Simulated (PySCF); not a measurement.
The calculation's input:

```
{"job": {"kind": "nmr", "xc": "PBE0", "basis": "pcSseg-1"}, "charge": 0, "multiplicity": 1}
C     -2.665471     0.604950    -0.812964
O     -1.248510     0.509289    -0.726124
C     -0.772522    -0.176761     0.299509
O     -1.431319    -0.716614     1.149927
C      0.708406    -0.215143     0.295288
C      1.675889    -0.744219     1.059996
C      2.638420    -0.120899     0.071546
F      3.442805     0.846919     0.516918
F      3.394110    -0.942969    -0.659999
O      1.534829     0.387490    -0.656186
H     -3.065942     1.096438     0.075908
H     -2.873791     1.191157    -1.703713
H     -3.106868    -0.390394    -0.893295
H      1.769287    -1.329715     1.946088
```

Command:

```sh
OMP_NUM_THREADS=1 python probes_run.py task.json out
```

Geometry: GFN2-xTB.

All numbers below come from PySCF, PBE0/pcSseg-1, SCF density, gas phase, non-relativistic.

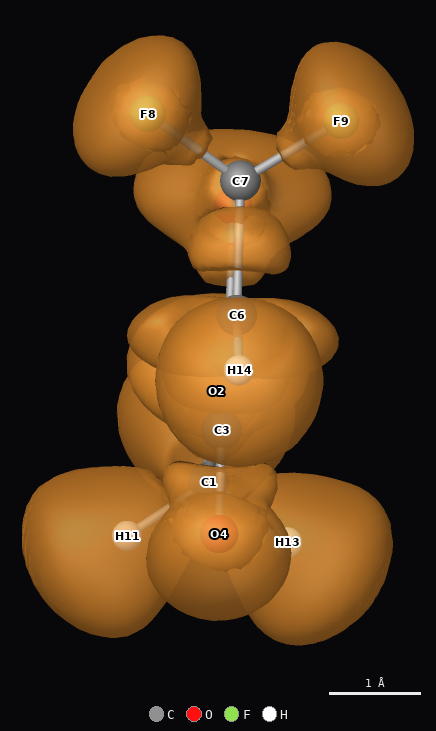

C$_{5}$H$_{4}$F$_{2}$O$_{3}$ (SMILES COC(=O)C1=CC(F)(F)O1). Isosurface of the electron localisation function at 0.75 (orange), seen at an oblique angle. Only the valence region is drawn (cores and ρ < 0.01 e/Å³ removed).

Question: Identify the bonds, lone pairs and shells in this picture.

Answer: At this value the surface marks out three regions between bonded C–C atoms (shared pairs), four regions around hydrogen nuclei, two regions on F in which the atom's valence shell and bonds are merged and three regions on O in which the atom's valence shell and bonds are merged.

Values along some short contacts:
C–O (1.20 Å): the ELF peaks at about 0.85 between the atoms; a multiple bond. C–F (1.33 Å): the ELF peaks at about 0.85 between the atoms, as expected for a polar covalent bond.

Time and hardware: the PBE0/pcSseg-1 NMR shielding run behind this (14 atoms in its input) needed 56 s on one thread of Arm Neoverse N1, with a peak memory of 0.83 GiB. The host was shared, so the time is rough.
